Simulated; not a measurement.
# Molecular dynamics, with input and output: CH$_{6}$FGa (part 1 of 5)

System: CH$_{6}$FGa.
Method: RKS PBE0-D4/def2-SVPD.

It belongs to a series of runs on one base structure; here: dynamics from the highest image of the converged band. Figures and captions count atoms from 1; the log counts them from 0 in places.

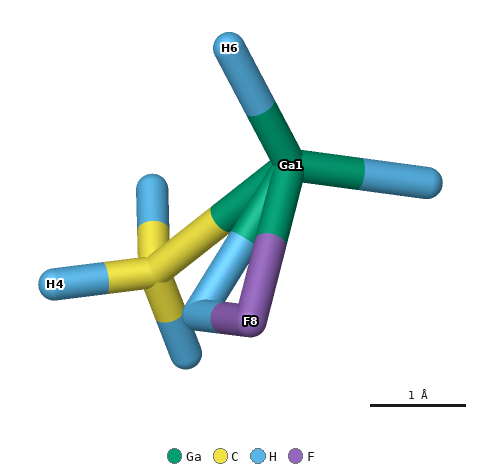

**Figure 1.** The starting structure (stick view, seen at a tilt; atoms are numbered from 1 in the order of the input). Sticks mark near contacts.

**Input file**
```yaml
crystal:
  periodic: [false, false, false]
  atoms:
    - { symbol: Ga, position_ang: [-0.029242, -0.140775, 0.092853] }
    - { symbol: C, position_ang: [-0.04273, -0.124119, 2.225965] }
    - { symbol: H, position_ang: [-0.999722, -0.178686, 2.762555] }
    - { symbol: H, position_ang: [0.766445, -0.518036, 2.859314] }
    - { symbol: H, position_ang: [0.19118, 0.954233, 2.135765] }
    - { symbol: H, position_ang: [1.405272, 0.045394, -0.478929] }
    - { symbol: H, position_ang: [-1.4072, 0.294786, -0.481585] }
    - { symbol: F, position_ang: [-0.189735, -2.129483, 0.650165] }
    - { symbol: H, position_ang: [-0.126568, -1.377611, 1.488394] }
basis:
  gaussian: { orbitals: def2-SVPD }
hamiltonian:
  xc: pbe0
  dispersion: d4
md:
  timestep: 0.5
  n_steps: 200
  ensemble: nve
  temperature: 100.0
  initial_velocities: maxwell_boltzmann
  seed: 7699
```

Run on 4 threads of Arm Neoverse V1, 24 GiB of memory available, shared host.

Launched with:
```bash
dft run input.yaml --threads 4 --pin off --max-ram 5120MiB --backend cpu --events-out ev --progress --plain --runs-dir out
```

**What the program printed**
```
Engine: dft, aarch64-unknown-linux-gnu
Functional definition: PBE0
  parameter a = 0.25
  parameter kappa = 0.804
  parameter beta = 0.06672455060314922
  exchange = (1 - a)*pbe_x(kappa = kappa, mu = beta*pi^2/3) + a*exact_x
  correlation = pbe_c(beta = beta)
1350 factors; integrals over basis functions are off by at most 3.6e-4 eV
mean field evaluation 1: about -56203.9814 eV, gradient 5.0e1 eV
mean field evaluation 2: about -56200.9175 eV, gradient 6.5e1 eV
mean field evaluation 4: about -56208.8084 eV, gradient 3.0e0 eV
mean field evaluation 8: about -56208.8336 eV, gradient 1.4e-1 eV
mean field -56208.83362994 eV, -2065.6365361844 hartree, gradient 2.6e-5 eV, S^2 0.000000; 0 other end points of the search recorded, 0 dependent functions left out
the calculation of the forces begins
reference -56208.83366431 eV, -2065.6365374474 hartree; 26, 26 occupied and 103, 103 virtual orbitals, 1350 factors
md step     0: t =     0.00 fs  T =   100.0 K  F+E_penalty+E_count = -56208.94505391 eV  E_kin = 0.090482 eV  conserved = -56208.85457191 eV  (25 SCF iters)
these checks for a lower state are left out or cut short: starts, cluster_reference, orbital_swaps, neighbouring_geometries, increment
1350 factors; integrals over basis functions are off by at most 3.6e-4 eV
mean field evaluation 16: about -56208.8238 eV, gradient 1.3e0 eV
mean field -56208.83214794 eV, -2065.6364817218 hartree, gradient 5.0e-5 eV, S^2 0.000000; 0 other end points of the search recorded, 0 dependent functions left out
the calculation of the forces begins
reference -56208.83218229 eV, -2065.6364829841 hartree; 26, 26 occupied and 103, 103 virtual orbitals, 1350 factors
md step     1: t =     0.50 fs  T =    98.4 K  F+E_penalty+E_count = -56208.94359317 eV  E_kin = 0.089038 eV  conserved = -56208.85455557 eV  (26 SCF iters)
[... from here on the SCF iterations and repeated set-up lines of each step are left out, up to the last step ...]
md step     2: t =     1.00 fs  T =    93.7 K  F+E_penalty+E_count = -56208.93930355 eV  E_kin = 0.084796 eV  conserved = -56208.85450776 eV  (26 SCF iters)
md step     3: t =     1.50 fs  T =    86.8 K  F+E_penalty+E_count = -56208.93294165 eV  E_kin = 0.078501 eV  conserved = -56208.85444110 eV  (26 SCF iters)
md step     4: t =     2.00 fs  T =    78.7 K  F+E_penalty+E_count = -56208.92556044 eV  E_kin = 0.071188 eV  conserved = -56208.85437279 eV  (26 SCF iters)
md step     5: t =     2.50 fs  T =    70.6 K  F+E_penalty+E_count = -56208.91824168 eV  E_kin = 0.063923 eV  conserved = -56208.85431909 eV  (26 SCF iters)
md step     6: t =     3.00 fs  T =    63.6 K  F+E_penalty+E_count = -56208.91184336 eV  E_kin = 0.057554 eV  conserved = -56208.85428971 eV  (26 SCF iters)
md step     7: t =     3.50 fs  T =    58.1 K  F+E_penalty+E_count = -56208.90684698 eV  E_kin = 0.052562 eV  conserved = -56208.85428511 eV  (26 SCF iters)
md step     8: t =     4.00 fs  T =    54.2 K  F+E_penalty+E_count = -56208.90334793 eV  E_kin = 0.049050 eV  conserved = -56208.85429751 eV  (26 SCF iters)
md step     9: t =     4.50 fs  T =    51.8 K  F+E_penalty+E_count = -56208.90117252 eV  E_kin = 0.046857 eV  conserved = -56208.85431521 eV  (26 SCF iters)
md step    10: t =     5.00 fs  T =    50.5 K  F+E_penalty+E_count = -56208.90005725 eV  E_kin = 0.045729 eV  conserved = -56208.85432782 eV  (26 SCF iters)
md step    11: t =     5.50 fs  T =    50.3 K  F+E_penalty+E_count = -56208.89981016 eV  E_kin = 0.045480 eV  conserved = -56208.85433005 eV  (26 SCF iters)
md step    12: t =     6.00 fs  T =    50.9 K  F+E_penalty+E_count = -56208.90039468 eV  E_kin = 0.046072 eV  conserved = -56208.85432269 eV  (26 SCF iters)
md step    13: t =     6.50 fs  T =    52.6 K  F+E_penalty+E_count = -56208.90191680 eV  E_kin = 0.047605 eV  conserved = -56208.85431217 eV  (26 SCF iters)
md step    14: t =     7.00 fs  T =    55.5 K  F+E_penalty+E_count = -56208.90453219 eV  E_kin = 0.050226 eV  conserved = -56208.85430630 eV  (26 SCF iters)
md step    15: t =     7.50 fs  T =    59.7 K  F+E_penalty+E_count = -56208.90832189 eV  E_kin = 0.054010 eV  conserved = -56208.85431220 eV  (26 SCF iters)
md step    16: t =     8.00 fs  T =    65.0 K  F+E_penalty+E_count = -56208.91318303 eV  E_kin = 0.058850 eV  conserved = -56208.85433306 eV  (26 SCF iters)
md step    17: t =     8.50 fs  T =    71.2 K  F+E_penalty+E_count = -56208.91877766 eV  E_kin = 0.064410 eV  conserved = -56208.85436737 eV  (26 SCF iters)
md step    18: t =     9.00 fs  T =    77.5 K  F+E_penalty+E_count = -56208.92455875 eV  E_kin = 0.070150 eV  conserved = -56208.85440892 eV  (25 SCF iters)
md step    19: t =     9.50 fs  T =    83.4 K  F+E_penalty+E_count = -56208.92987080 eV  E_kin = 0.075423 eV  conserved = -56208.85444776 eV  (26 SCF iters)
md step    20: t =    10.00 fs  T =    88.0 K  F+E_penalty+E_count = -56208.93410299 eV  E_kin = 0.079629 eV  conserved = -56208.85447367 eV  (25 SCF iters)
md step    21: t =    10.50 fs  T =    91.0 K  F+E_penalty+E_count = -56208.93685228 eV  E_kin = 0.082374 eV  conserved = -56208.85447856 eV  (25 SCF iters)
md step    22: t =    11.00 fs  T =    92.4 K  F+E_penalty+E_count = -56208.93805184 eV  E_kin = 0.083593 eV  conserved = -56208.85445862 eV  (25 SCF iters)
md step    23: t =    11.50 fs  T =    92.4 K  F+E_penalty+E_count = -56208.93802371 eV  E_kin = 0.083606 eV  conserved = -56208.85441731 eV  (26 SCF iters)
md step    24: t =    12.00 fs  T =    91.8 K  F+E_penalty+E_count = -56208.93742445 eV  E_kin = 0.083060 eV  conserved = -56208.85436451 eV  (26 SCF iters)
md step    25: t =    12.50 fs  T =    91.5 K  F+E_penalty+E_count = -56208.93708735 eV  E_kin = 0.082773 eV  conserved = -56208.85431479 eV  (26 SCF iters)
md step    26: t =    13.00 fs  T =    92.3 K  F+E_penalty+E_count = -56208.93779408 eV  E_kin = 0.083511 eV  conserved = -56208.85428320 eV  (26 SCF iters)
md step    27: t =    13.50 fs  T =    94.8 K  F+E_penalty+E_count = -56208.94004175 eV  E_kin = 0.085762 eV  conserved = -56208.85428025 eV  (25 SCF iters)
md step    28: t =    14.00 fs  T =    99.0 K  F+E_penalty+E_count = -56208.94388257 eV  E_kin = 0.089575 eV  conserved = -56208.85430785 eV  (25 SCF iters)
md step    29: t =    14.50 fs  T =   104.5 K  F+E_penalty+E_count = -56208.94889734 eV  E_kin = 0.094539 eV  conserved = -56208.85435850 eV  (25 SCF iters)
md step    30: t =    15.00 fs  T =   110.4 K  F+E_penalty+E_count = -56208.95431921 eV  E_kin = 0.099902 eV  conserved = -56208.85441680 eV  (25 SCF iters)
md step    31: t =    15.50 fs  T =   115.8 K  F+E_penalty+E_count = -56208.95927675 eV  E_kin = 0.104812 eV  conserved = -56208.85446430 eV  (25 SCF iters)
md step    32: t =    16.00 fs  T =   120.0 K  F+E_penalty+E_count = -56208.96308442 eV  E_kin = 0.108600 eV  conserved = -56208.85448426 eV  (25 SCF iters)
md step    33: t =    16.50 fs  T =   122.7 K  F+E_penalty+E_count = -56208.96550089 eV  E_kin = 0.111034 eV  conserved = -56208.85446707 eV  (25 SCF iters)
md step    34: t =    17.00 fs  T =   124.3 K  F+E_penalty+E_count = -56208.96687780 eV  E_kin = 0.112465 eV  conserved = -56208.85441231 eV  (25 SCF iters)
md step    35: t =    17.50 fs  T =   125.8 K  F+E_penalty+E_count = -56208.96814945 eV  E_kin = 0.113817 eV  conserved = -56208.85433207 eV  (25 SCF iters)
md step    36: t =    18.00 fs  T =   128.6 K  F+E_penalty+E_count = -56208.97063096 eV  E_kin = 0.116381 eV  conserved = -56208.85424956 eV  (25 SCF iters)
md step    37: t =    18.50 fs  T =   134.2 K  F+E_penalty+E_count = -56208.97564862 eV  E_kin = 0.121455 eV  conserved = -56208.85419326 eV  (25 SCF iters)
md step    38: t =    19.00 fs  T =   143.6 K  F+E_penalty+E_count = -56208.98409656 eV  E_kin = 0.129910 eV  conserved = -56208.85418642 eV  (25 SCF iters)
md step    39: t =    19.50 fs  T =   156.8 K  F+E_penalty+E_count = -56208.99608204 eV  E_kin = 0.141846 eV  conserved = -56208.85423619 eV  (25 SCF iters)
md step    40: t =    20.00 fs  T =   173.0 K  F+E_penalty+E_count = -56209.01082282 eV  E_kin = 0.156494 eV  conserved = -56208.85432856 eV  (26 SCF iters)
md step    41: t =    20.50 fs  T =   190.6 K  F+E_penalty+E_count = -56209.02686553 eV  E_kin = 0.172431 eV  conserved = -56208.85443417 eV  (25 SCF iters)
md step    42: t =    21.00 fs  T =   207.8 K  F+E_penalty+E_count = -56209.04254089 eV  E_kin = 0.188020 eV  conserved = -56208.85452057 eV  (25 SCF iters)
md step    43: t =    21.50 fs  T =   223.1 K  F+E_penalty+E_count = -56209.05646875 eV  E_kin = 0.201904 eV  conserved = -56208.85456490 eV  (25 SCF iters)
md step    44: t =    22.00 fs  T =   235.8 K  F+E_penalty+E_count = -56209.06792194 eV  E_kin = 0.213363 eV  conserved = -56208.85455941 eV  (25 SCF iters)
md step    45: t =    22.50 fs  T =   245.8 K  F+E_penalty+E_count = -56209.07694690 eV  E_kin = 0.222434 eV  conserved = -56208.85451296 eV  (25 SCF iters)
md step    46: t =    23.00 fs  T =   254.0 K  F+E_penalty+E_count = -56209.08423255 eV  E_kin = 0.229787 eV  conserved = -56208.85444575 eV  (25 SCF iters)
md step    47: t =    23.50 fs  T =   261.3 K  F+E_penalty+E_count = -56209.09079835 eV  E_kin = 0.236416 eV  conserved = -56208.85438264 eV  (25 SCF iters)
md step    48: t =    24.00 fs  T =   268.8 K  F+E_penalty+E_count = -56209.09760509 eV  E_kin = 0.243259 eV  conserved = -56208.85434649 eV  (25 SCF iters)
md step    49: t =    24.50 fs  T =   277.2 K  F+E_penalty+E_count = -56209.10519907 eV  E_kin = 0.250847 eV  conserved = -56208.85435183 eV  (25 SCF iters)
md step    50: t =    25.00 fs  T =   286.3 K  F+E_penalty+E_count = -56209.11349137 eV  E_kin = 0.259092 eV  conserved = -56208.85439983 eV  (25 SCF iters)
md step    51: t =    25.50 fs  T =   295.4 K  F+E_penalty+E_count = -56209.12174629 eV  E_kin = 0.267269 eV  conserved = -56208.85447686 eV  (25 SCF iters)
md step    52: t =    26.00 fs  T =   303.1 K  F+E_penalty+E_count = -56209.12880627 eV  E_kin = 0.274251 eV  conserved = -56208.85455576 eV  (25 SCF iters)
md step    53: t =    26.50 fs  T =   308.3 K  F+E_penalty+E_count = -56209.13352510 eV  E_kin = 0.278924 eV  conserved = -56208.85460156 eV  (25 SCF iters)
md step    54: t =    27.00 fs  T =   310.3 K  F+E_penalty+E_count = -56209.13530852 eV  E_kin = 0.280725 eV  conserved = -56208.85458346 eV  (25 SCF iters)
md step    55: t =    27.50 fs  T =   309.5 K  F+E_penalty+E_count = -56209.13457302 eV  E_kin = 0.280082 eV  conserved = -56208.85449101 eV  (25 SCF iters)
md step    56: t =    28.00 fs  T =   307.8 K  F+E_penalty+E_count = -56209.13287118 eV  E_kin = 0.278522 eV  conserved = -56208.85434945 eV  (25 SCF iters)
md step    57: t =    28.50 fs  T =   307.5 K  F+E_penalty+E_count = -56209.13247450 eV  E_kin = 0.278257 eV  conserved = -56208.85421756 eV  (25 SCF iters)
md step    58: t =    29.00 fs  T =   310.9 K  F+E_penalty+E_count = -56209.13545974 eV  E_kin = 0.281299 eV  conserved = -56208.85416119 eV  (25 SCF iters)
md step    59: t =    29.50 fs  T =   318.8 K  F+E_penalty+E_count = -56209.14271343 eV  E_kin = 0.288501 eV  conserved = -56208.85421271 eV  (25 SCF iters)
md step    60: t =    30.00 fs  T =   330.6 K  F+E_penalty+E_count = -56209.15345307 eV  E_kin = 0.299105 eV  conserved = -56208.85434814 eV  (25 SCF iters)
md step    61: t =    30.50 fs  T =   343.8 K  F+E_penalty+E_count = -56209.16559259 eV  E_kin = 0.311089 eV  conserved = -56208.85450361 eV  (26 SCF iters)
md step    62: t =    31.00 fs  T =   356.0 K  F+E_penalty+E_count = -56209.17671539 eV  E_kin = 0.322100 eV  conserved = -56208.85461509 eV  (25 SCF iters)
md step    63: t =    31.50 fs  T =   365.2 K  F+E_penalty+E_count = -56209.18506527 eV  E_kin = 0.330415 eV  conserved = -56208.85464986 eV  (25 SCF iters)
md step    64: t =    32.00 fs  T =   370.7 K  F+E_penalty+E_count = -56209.19007345 eV  E_kin = 0.335461 eV  conserved = -56208.85461216 eV  (25 SCF iters)
md step    65: t =    32.50 fs  T =   373.3 K  F+E_penalty+E_count = -56209.19231253 eV  E_kin = 0.337781 eV  conserved = -56208.85453125 eV  (25 SCF iters)
md step    66: t =    33.00 fs  T =   374.2 K  F+E_penalty+E_count = -56209.19305065 eV  E_kin = 0.338606 eV  conserved = -56208.85444428 eV  (25 SCF iters)
md step    67: t =    33.50 fs  T =   375.0 K  F+E_penalty+E_count = -56209.19365838 eV  E_kin = 0.339273 eV  conserved = -56208.85438550 eV  (25 SCF iters)
md step    68: t =    34.00 fs  T =   376.5 K  F+E_penalty+E_count = -56209.19505957 eV  E_kin = 0.340681 eV  conserved = -56208.85437808 eV  (25 SCF iters)
md step    69: t =    34.50 fs  T =   379.0 K  F+E_penalty+E_count = -56209.19736314 eV  E_kin = 0.342935 eV  conserved = -56208.85442797 eV  (25 SCF iters)
md step    70: t =    35.00 fs  T =   381.6 K  F+E_penalty+E_count = -56209.19978445 eV  E_kin = 0.345267 eV  conserved = -56208.85451701 eV  (25 SCF iters)
md step    71: t =    35.50 fs  T =   382.8 K  F+E_penalty+E_count = -56209.20094561 eV  E_kin = 0.346342 eV  conserved = -56208.85460322 eV  (25 SCF iters, 3 dispersion substeps)
md step    72: t =    36.00 fs  T =   381.2 K  F+E_penalty+E_count = -56209.19953831 eV  E_kin = 0.344904 eV  conserved = -56208.85463407 eV  (25 SCF iters, 3 dispersion substeps)
md step    73: t =    36.50 fs  T =   376.4 K  F+E_penalty+E_count = -56209.19512281 eV  E_kin = 0.340546 eV  conserved = -56208.85457635 eV  (25 SCF iters, 3 dispersion substeps)
md step    74: t =    37.00 fs  T =   369.3 K  F+E_penalty+E_count = -56209.18860303 eV  E_kin = 0.334155 eV  conserved = -56208.85444845 eV  (25 SCF iters, 3 dispersion substeps)
md step    75: t =    37.50 fs  T =   362.1 K  F+E_penalty+E_count = -56209.18191968 eV  E_kin = 0.327597 eV  conserved = -56208.85432225 eV  (25 SCF iters, 3 dispersion substeps)
md step    76: t =    38.00 fs  T =   356.6 K  F+E_penalty+E_count = -56209.17696402 eV  E_kin = 0.322686 eV  conserved = -56208.85427790 eV  (25 SCF iters, 3 dispersion substeps)
md step    77: t =    38.50 fs  T =   353.7 K  F+E_penalty+E_count = -56209.17440332 eV  E_kin = 0.320065 eV  conserved = -56208.85433881 eV  (25 SCF iters, 3 dispersion substeps)
md step    78: t =    39.00 fs  T =   352.4 K  F+E_penalty+E_count = -56209.17334402 eV  E_kin = 0.318892 eV  conserved = -56208.85445247 eV  (25 SCF iters, 3 dispersion substeps)
md step    79: t =    39.50 fs  T =   351.0 K  F+E_penalty+E_count = -56209.17210975 eV  E_kin = 0.317575 eV  conserved = -56208.85453518 eV  (25 SCF iters, 3 dispersion substeps)
md step    80: t =    40.00 fs  T =   348.1 K  F+E_penalty+E_count = -56209.16948560 eV  E_kin = 0.314950 eV  conserved = -56208.85453600 eV  (25 SCF iters, 3 dispersion substeps)
md step    81: t =    40.50 fs  T =   343.8 K  F+E_penalty+E_count = -56209.16550198 eV  E_kin = 0.311040 eV  conserved = -56208.85446206 eV  (25 SCF iters, 3 dispersion substeps)
md step    82: t =    41.00 fs  T =   339.3 K  F+E_penalty+E_count = -56209.16134784 eV  E_kin = 0.306988 eV  conserved = -56208.85435980 eV  (26 SCF iters, 3 dispersion substeps)
md step    83: t =    41.50 fs  T =   336.4 K  F+E_penalty+E_count = -56209.15865257 eV  E_kin = 0.304368 eV  conserved = -56208.85428423 eV  (25 SCF iters, 3 dispersion substeps)
md step    84: t =    42.00 fs  T =   336.4 K  F+E_penalty+E_count = -56209.15862569 eV  E_kin = 0.304353 eV  conserved = -56208.85427299 eV  (25 SCF iters, 3 dispersion substeps)
md step    85: t =    42.50 fs  T =   339.4 K  F+E_penalty+E_count = -56209.16145394 eV  E_kin = 0.307118 eV  conserved = -56208.85433545 eV  (28 SCF iters, 3 dispersion substeps)
md step    86: t =    43.00 fs  T =   344.5 K  F+E_penalty+E_count = -56209.16614228 eV  E_kin = 0.311690 eV  conserved = -56208.85445218 eV  (28 SCF iters, 3 dispersion substeps)
md step    87: t =    43.50 fs  T =   349.5 K  F+E_penalty+E_count = -56209.17083074 eV  E_kin = 0.316253 eV  conserved = -56208.85457770 eV  (28 SCF iters, 3 dispersion substeps)
md step    88: t =    44.00 fs  T =   352.4 K  F+E_penalty+E_count = -56209.17352439 eV  E_kin = 0.318873 eV  conserved = -56208.85465183 eV  (28 SCF iters, 3 dispersion substeps)
md step    89: t =    44.50 fs  T =   351.9 K  F+E_penalty+E_count = -56209.17304066 eV  E_kin = 0.318417 eV  conserved = -56208.85462400 eV  (27 SCF iters, 3 dispersion substeps)
md step    90: t =    45.00 fs  T =   348.5 K  F+E_penalty+E_count = -56209.16977802 eV  E_kin = 0.315289 eV  conserved = -56208.85448860 eV  (25 SCF iters, 3 dispersion substeps)
md step    91: t =    45.50 fs  T =   344.2 K  F+E_penalty+E_count = -56209.16576603 eV  E_kin = 0.311456 eV  conserved = -56208.85431011 eV  (25 SCF iters, 3 dispersion substeps)
md step    92: t =    46.00 fs  T =   342.0 K  F+E_penalty+E_count = -56209.16366339 eV  E_kin = 0.309463 eV  conserved = -56208.85420000 eV  (24 SCF iters, 3 dispersion substeps)
md step    93: t =    46.50 fs  T =   343.5 K  F+E_penalty+E_count = -56209.16509021 eV  E_kin = 0.310850 eV  conserved = -56208.85424036 eV  (25 SCF iters, 3 dispersion substeps)
md step    94: t =    47.00 fs  T =   348.1 K  F+E_penalty+E_count = -56209.16942503 eV  E_kin = 0.315011 eV  conserved = -56208.85441391 eV  (25 SCF iters, 3 dispersion substeps)
md step    95: t =    47.50 fs  T =   353.1 K  F+E_penalty+E_count = -56209.17406946 eV  E_kin = 0.319456 eV  conserved = -56208.85461333 eV  (25 SCF iters, 3 dispersion substeps)
md step    96: t =    48.00 fs  T =   355.1 K  F+E_penalty+E_count = -56209.17604509 eV  E_kin = 0.321323 eV  conserved = -56208.85472202 eV  (25 SCF iters, 3 dispersion substeps)
md step    97: t =    48.50 fs  T =   352.6 K  F+E_penalty+E_count = -56209.17374764 eV  E_kin = 0.319058 eV  conserved = -56208.85468931 eV  (25 SCF iters)
md step    98: t =    49.00 fs  T =   346.1 K  F+E_penalty+E_count = -56209.16773875 eV  E_kin = 0.313194 eV  conserved = -56208.85454466 eV  (25 SCF iters)
md step    99: t =    49.50 fs  T =   338.1 K  F+E_penalty+E_count = -56209.16032047 eV  E_kin = 0.305957 eV  conserved = -56208.85436349 eV  (25 SCF iters)
md step   100: t =    50.00 fs  T =   331.7 K  F+E_penalty+E_count = -56209.15437260 eV  E_kin = 0.300148 eV  conserved = -56208.85422432 eV  (25 SCF iters)
md step   101: t =    50.50 fs  T =   329.3 K  F+E_penalty+E_count = -56209.15210970 eV  E_kin = 0.297929 eV  conserved = -56208.85418022 eV  (25 SCF iters)
md step   102: t =    51.00 fs  T =   331.5 K  F+E_penalty+E_count = -56209.15423163 eV  E_kin = 0.299987 eV  conserved = -56208.85424465 eV  (25 SCF iters)
md step   103: t =    51.50 fs  T =   337.4 K  F+E_penalty+E_count = -56209.15970960 eV  E_kin = 0.305321 eV  conserved = -56208.85438825 eV  (26 SCF iters)
md step   104: t =    52.00 fs  T =   344.5 K  F+E_penalty+E_count = -56209.16626829 eV  E_kin = 0.311725 eV  conserved = -56208.85454374 eV  (25 SCF iters)
md step   105: t =    52.50 fs  T =   350.2 K  F+E_penalty+E_count = -56209.17145343 eV  E_kin = 0.316824 eV  conserved = -56208.85462927 eV  (25 SCF iters)
md step   106: t =    53.00 fs  T =   352.9 K  F+E_penalty+E_count = -56209.17390524 eV  E_kin = 0.319316 eV  conserved = -56208.85458942 eV  (25 SCF iters)
md step   107: t =    53.50 fs  T =   353.4 K  F+E_penalty+E_count = -56209.17418449 eV  E_kin = 0.319743 eV  conserved = -56208.85444108 eV  (25 SCF iters)
md step   108: t =    54.00 fs  T =   353.9 K  F+E_penalty+E_count = -56209.17448698 eV  E_kin = 0.320207 eV  conserved = -56208.85428037 eV  (25 SCF iters)
md step   109: t =    54.50 fs  T =   356.9 K  F+E_penalty+E_count = -56209.17718905 eV  E_kin = 0.322967 eV  conserved = -56208.85422166 eV  (25 SCF iters)
```

The PBE0-D4/def2-SVPD dynamics run behind this (9 atoms in its input) took 6 min (wall time) on 4 threads of Arm Neoverse V1. The machine was shared, and the program was a development build.
